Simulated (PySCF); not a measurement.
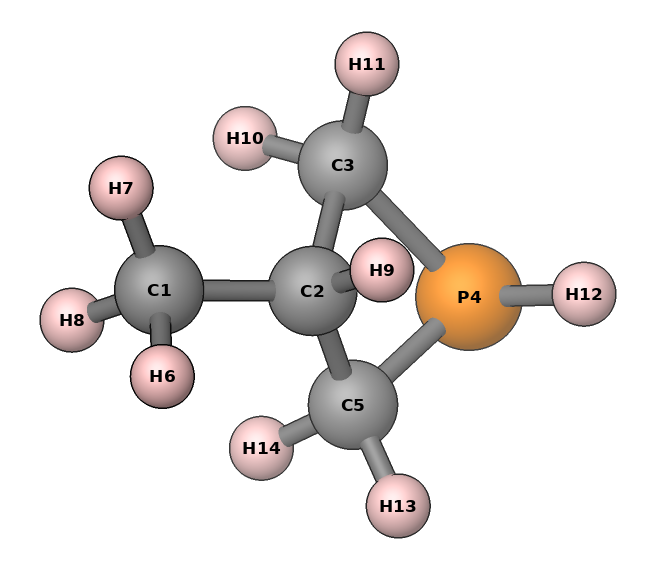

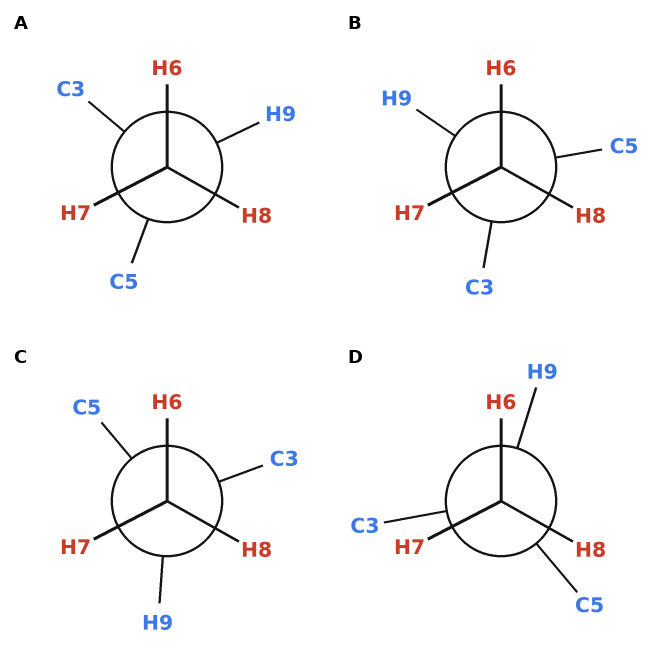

Depth is shown by fading: the farther an atom, the more it takes the colour of the background. Bonds that would overlap in a projection are set slightly apart. Geometry: a distorted geometry made from a computed GFN2-xTB structure, not a minimum.

Q: Which Newman projection shows the view along C1–C2, with C1 in front?

A: B. The torsion angle H6–C1–C2–C3 is −170°, antiperiplanar (anti).

Timing: the PBE0/pcSseg-1 NMR shielding run behind this (14 atoms in its input) took 12 s (wall time) on one thread (processor not recorded).
